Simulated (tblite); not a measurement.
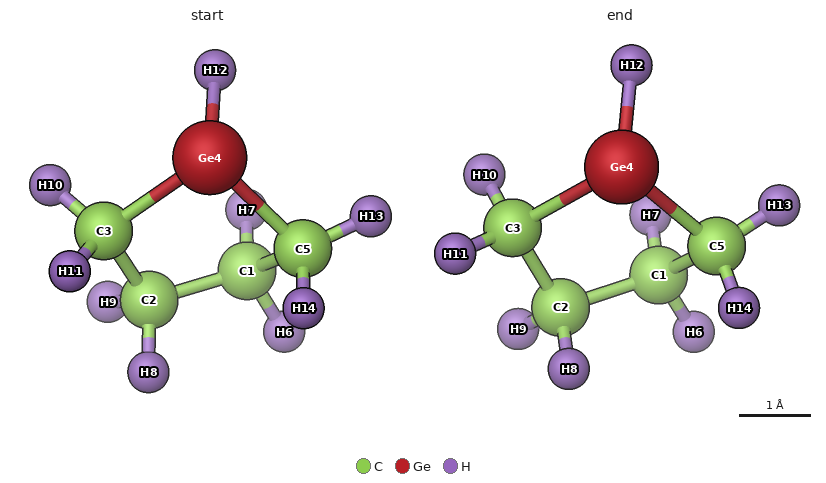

The structure of C4H9Ge (multiplicity 2) before (left) and after (right) a relaxation, at one scale.

The picture is a ball-and-stick view, seen at a tilt.

All numbers below come from GFN2-xTB geometry optimisation, gas phase (tblite). 

Question: Describe what moved and what it gained.

Answer: H11 moves most after the best rigid fit: 0.56 Å. By element the largest moves are H 0.56 Å, Ge 0.27 Å, C 0.12 Å. Some distances before and after: C3–Ge4 1.951 → 2.042 Å, Ge4–C5 1.977 → 2.033 Å, C1–C2 1.489 → 1.531 Å, Ge4–H12 1.551 → 1.588 Å. Among the angles between lasting bonds that change: H13–C5–H14 115.8° → 108.5°, C1–C5–Ge4 95.2° → 101.4°, Ge4–C5–H14 106.3° → 111.6°. After 62 geometry steps the energy has fallen by 8.56 kcal/mol.

Run time: the GFN2-xTB geometry optimisation behind this (14 atoms in its input) needed 0.28 s (wall time) on one thread of Arm Neoverse V1, with a peak memory of 0.18 GiB. The host was shared with other jobs.
